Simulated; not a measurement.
# MoS3 (built on the sites of a database entry of WO3), mode at q = (0, -0.5, -0.5) of 73.5i cm⁻¹, pattern of space group no. 129: energy from the parent against largest atomic shift, fitted and tested on a withheld row

System: MoS3 (built on the sites of a database entry of WO3), mode at q = (0, -0.5, -0.5) of 73.5i cm⁻¹, pattern of space group no. 129, 2 Mo and 6 S in the cell. Cell as run: a = 4.630, b = 6.547, c = 6.547 Å, angles 90.0, 90.0, 90.0°, 8 atoms. From the study “MoS3 (built on the sites of a database entry of WO3): following an unstable mode”.

Method: DFT PBEsol, scalar-relativistic, plane waves, PseudoDojo norm-conserving pseudopotentials. Settings shared by all rows: cutoff 1088.46 eV, Methfessel-Paxton occupations, smearing width 0.15 eV. Each path keeps the symmetry of its pattern, so a lower phase may lie along a pattern not tried. A phonon run warned that its eigensolver left some bands unconverged in a pass. The starting cell was built on a prototype and not taken from a measurement, so the phase need not exist.

Computed values, one withheld:

| largest atomic shift (Å) | energy from the parent (meV/atom) |
| --- | --- |
| 0 | 0.00 |
| 0.04 | -0.52 |
| 0.08 | -1.96 |
| 0.14 | -5.24 |
| 0.22 | -9.59 |
| 0.32 | -8.04 |
| 0.45 | ? |

Fit the rows given and predict the energy from the parent at largest atomic shift = 0.45 Å.

**Law.** Measured from the parent, where it is zero, the energy is expanded in even powers of the amplitude, as for a mode whose two signs are alike. In symbols, E = c2 u² + c4 u⁴ + c6 u⁶, with energy from the parent in meV/atom.

**Fit.** Least squares on 5 rows gives c2 = -318.6, c4 = 2621.1 and c6 = -2700.67.

| largest atomic shift (Å) | computed | fit | computed − fit |
| --- | --- | --- | --- |
| 0.04 | -0.52 | -0.503 | -0.017 |
| 0.08 | -1.96 | -1.932 | -0.028 |
| 0.14 | -5.24 | -5.258 | 0.018 |
| 0.22 | -9.59 | -9.586 | -0.004 |
| 0.32 | -8.04 | -8.040 | 0.000 |

The quadratic term is negative, so the parent is unstable along this mode; the fit's minimum lies at u = 0.261 Å, 10.4 meV/atom down.

**Prediction.** At largest atomic shift = 0.45 Å the law predicts 20.539 meV/atom. The computed value is 19.73 meV/atom, 0.809 below the prediction (3.9 % of it). The row lies beyond the fitted rows, so this is an extrapolation. The miss is 49 times the rms residual of the fit, 0.017.

So the prediction fails: the law follows the fitted rows but not this one.

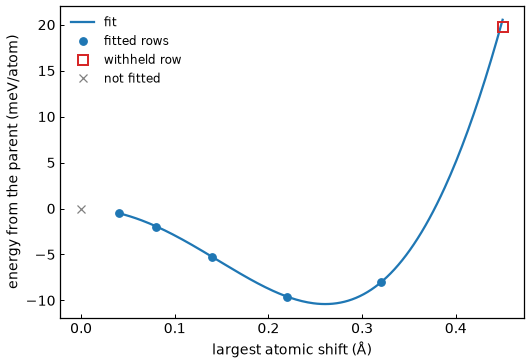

The rows, the fitted law and the withheld row.

Wall times in the study that this comes from, which may hold more runs than are used here (PBEsol, MoS3, cutoff 1088.5 eV), all on 4 threads of Arm Neoverse V2, shared host:

| run | atoms | k-mesh | q-mesh | runs | wall time |
| --- | --- | --- | --- | --- | --- |
| SCF | 4 | 4×4×4 | – | 1 | 0.88 s |
| cell relaxation | 4 | 6×6×6 | – | 1 | 11 s |
| cell relaxation | 4 | 8×8×8 | – | 3 | 7.9 to 13 s each |
| DFPT phonons | 4 | 8×8×8 | – | 1 | 79 s |
| DFPT phonons | 4 | 8×8×8 | 2×2×2 | 1 | 5.9 min |
| SCF | 8 | 8×8×8 | – | 12 | 11 to 47 s each |
| cell relaxation | 8 | 8×8×8 | – | 6 | 89 s to 5 min each |
| SCF | 8 | 8×6×6 | – | 7 | 19 to 23 s each |

[Hosts, paths, dates, database ids (printed as entryN), source tags and the programs' standing remarks are cut or masked in the printed files.]
